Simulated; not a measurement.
# C6H24NiO6 (charge +2, triplet): what the fields show

Input file:

```
crystal:
  periodic: [false, false, false]
  atoms:
    - {symbol: Ni, position_ang: [0.008968, -0.236196, -0.221767]}
    - {symbol: O, position_ang: [0.223380, -0.082928, 1.835544]}
    - {symbol: C, position_ang: [1.242978, 0.732232, 2.470759]}
    - {symbol: H, position_ang: [0.103860, -0.896369, 2.363203]}
    - {symbol: H, position_ang: [1.009386, 0.845661, 3.547139]}
    - {symbol: H, position_ang: [1.208316, 1.724906, 1.989279]}
    - {symbol: H, position_ang: [2.250583, 0.288401, 2.344246]}
    - {symbol: O, position_ang: [-0.466833, -0.523878, -2.243686]}
    - {symbol: C, position_ang: [-1.180629, 0.422998, -3.078708]}
    - {symbol: H, position_ang: [0.218943, -0.965510, -2.783308]}
    - {symbol: H, position_ang: [-0.520862, 1.250019, -3.415871]}
    - {symbol: H, position_ang: [-2.014352, 0.823416, -2.473634]}
    - {symbol: H, position_ang: [-1.598025, -0.092624, -3.966234]}
    - {symbol: O, position_ang: [2.028216, 0.094002, -0.574349]}
    - {symbol: C, position_ang: [2.767277, 1.314225, -0.827031]}
    - {symbol: H, position_ang: [2.496963, -0.663424, -0.975592]}
    - {symbol: H, position_ang: [3.798331, 1.222638, -0.432085]}
    - {symbol: H, position_ang: [2.246565, 2.124114, -0.286879]}
    - {symbol: H, position_ang: [2.802164, 1.547813, -1.911125]}
    - {symbol: O, position_ang: [-2.003517, -0.684389, 0.008529]}
    - {symbol: C, position_ang: [-2.786685, -0.953569, 1.196664]}
    - {symbol: H, position_ang: [-2.394748, -1.147487, -0.757880]}
    - {symbol: H, position_ang: [-3.846631, -0.683057, 1.021532]}
    - {symbol: H, position_ang: [-2.382588, -0.314695, 2.001672]}
    - {symbol: H, position_ang: [-2.718924, -2.020943, 1.493177]}
    - {symbol: O, position_ang: [-0.342258, 1.806875, -0.235525]}
    - {symbol: C, position_ang: [-1.449180, 2.424998, 0.472388]}
    - {symbol: H, position_ang: [-0.207798, 2.283353, -1.077777]}
    - {symbol: H, position_ang: [-1.293136, 3.520169, 0.519693]}
    - {symbol: H, position_ang: [-1.443823, 2.016484, 1.497876]}
    - {symbol: H, position_ang: [-2.417165, 2.197988, -0.016961]}
    - {symbol: O, position_ang: [0.607496, -2.241618, -0.322362]}
    - {symbol: C, position_ang: [1.366267, -2.939400, 0.697591]}
    - {symbol: H, position_ang: [-0.034064, -2.863865, -0.719175]}
    - {symbol: H, position_ang: [0.719661, -3.260050, 1.540989]}
    - {symbol: H, position_ang: [2.142039, -2.240162, 1.058442]}
    - {symbol: H, position_ang: [1.859855, -3.830139, 0.261207]}
basis:
  gaussian: {orbitals: def2-TZVP, fitting: {mean_field: def2-universal-jkfit}, initial_orbitals: start.molden}
total_charge: 2
magnetization: {spin_polarized: true, initial_magnetization: 2}
hamiltonian: {xc: pbe0, dispersion: d4}
scf: {omitted_lower_state_checks: [starts]}
output: {orbitals: {seedname: orbitals}}
```

Command:

```sh
dft run in.yaml --threads 2 --pin off --events-out ev --progress --plain --max-ram 31744MiB --backend cuda --devices 0, --max-vram 18GiB
```

Geometry: PBE-D4/def2-SVP.

The calculation used UKS PBE0-D4/def2-TZVP.

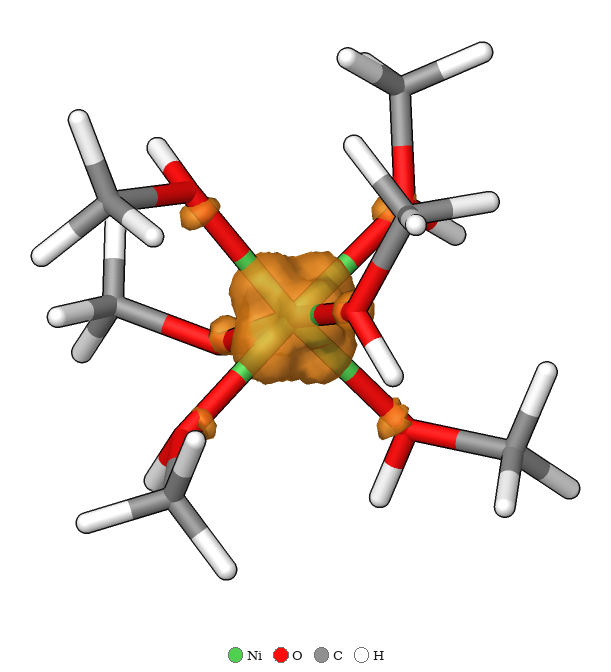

Figure 1. Isosurface of the spin density (α minus β) at +0.1 e/Å³ (orange), seen at a tilt.

Which atoms carry the spin?

Answer. The unpaired spin (2 electrons) lies mostly on Ni1 (about 1.8), in electrons by Hirshfeld's partition.

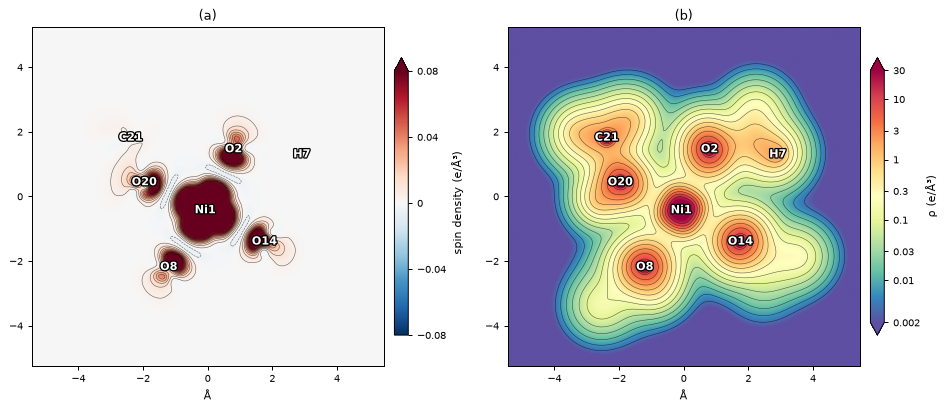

Figure 2. (a) spin density; (b) electron density on the plane of atoms O2, Ni1 and O20.

Describe what can be read from this map.

Answer.
- The section cuts through Ni, O, H and C sites.
- C–O (1.45 Å): ρ at the midpoint is about 1.9 e/Å³, with its minimum of 1.6 e/Å³ about 0.5 Å from C.
- Ni–O (2.07 Å): the density is about 0.41 e/Å³ at the midpoint.

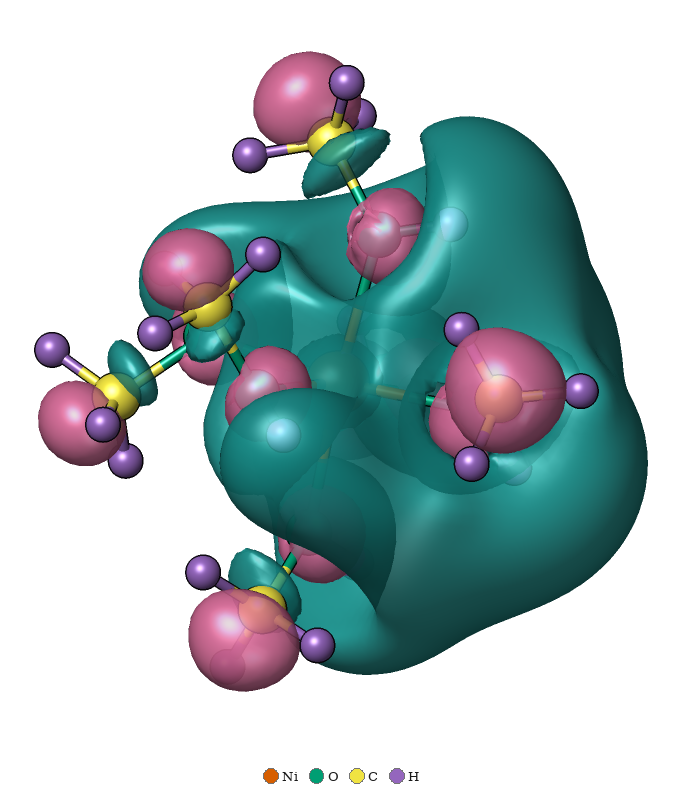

Figure 3. One frontier orbital at ±0.05 Å⁻³ᐟ² (teal and pink are the two phases), seen at an oblique angle.

Which orbital is it: HOMO (α) or LUMO (α)?

Answer. The LUMO (α), at −7.27 eV. No atom holds more than about 15 % of it (Hirshfeld); by element the shares are H 55 %, O 25 %, C 20 % and Ni 5 %.

The PBE0-D4/def2-TZVP single point behind this (37 atoms in its input) took 4.1 s on one NVIDIA H100 GPU, with 2 threads of AMD EPYC 7R13. The host and GPU were shared with other jobs. The program was a development build.
